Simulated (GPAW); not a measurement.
# Across a slab of MnO₂

MnO₂, trigonal, space group P3̄m1 (No. 164), a = 2.894 Å and c = 5.313 Å. An unrelaxed 10.6 Å thick slab with its faces normal to [001] was run with PBE in GPAW. The curves are averages over planes parallel to the faces: above, the electron density less that of free spherical atoms; below, what this does to the electrostatic potential. Grey lines mark the atomic planes; the vacuum lies on both sides. The run is spin-polarised and started ferromagnetic.

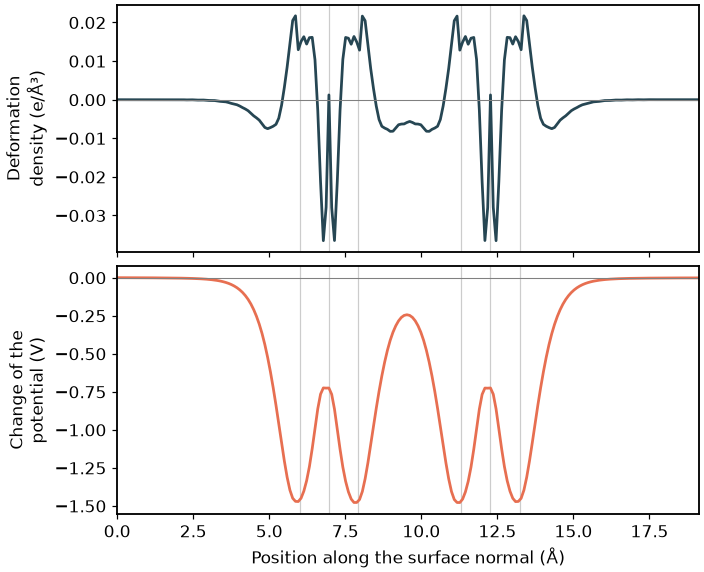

Averaged over the slab the potential changes by −0.89 V. Superposed free atoms alone have a mean inner potential of 14.06 V, so the slab comes to 13.17 V. Free atoms have wide outer clouds; in the solid these are drawn in, which lowers the mean potential. The narrow spikes in the upper curve stem from the immediate surroundings of the nuclei. The run says nothing on whether this crystal structure is the stable one.

Unless a measurement is named, the values are calculated.

Run times and hardware (GPAW, PBE, spin-polarised, MnO2, cutoff 550 eV), all on 4 MPI ranks of Arm Neoverse V2, shared host:

| run | atoms | k-mesh | wall time |
| --- | --- | --- | --- |
| SCF and density | 3 | 7×7×4 | 8.7 s |
| slab of the crystal | – | 6×4×1 | 1.7 min |
